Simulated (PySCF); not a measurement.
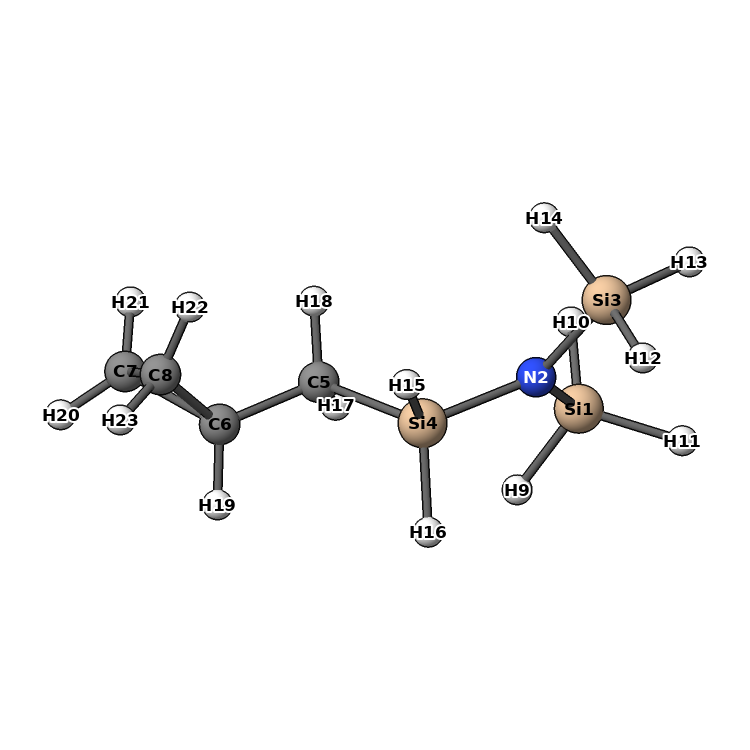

The questions are on isotropic NMR shieldings of the C atoms. The computed structure is the end point of a GFN2-xTB optimisation. No frequency run is at hand to confirm it as a minimum. Level of theory: GIAO PBE0/pcSseg-1 NMR shielding, non-relativistic, gas phase (PySCF 2.14.0).

Give the isotropic NMR shieldings of the C atoms atom by atom.

| atom | σ (ppm) |
| --- | --- |
| C5 | 164.2 |
| C6 | 180.2 |
| C7 | 178.3 |
| C8 | 179.3 |

The geometry is semi-empirical. Around Si such bond lengths and angles can be off by a tenth of an ångström or more and by several degrees, and values that hang on the shape move with them.

Run time: the PBE0/pcSseg-1 NMR shielding run behind this (23 atoms in its input) needed 1.8 min on one thread of Arm Neoverse N1, with a peak memory of 1.1 GiB. The host was shared, so the time is rough.
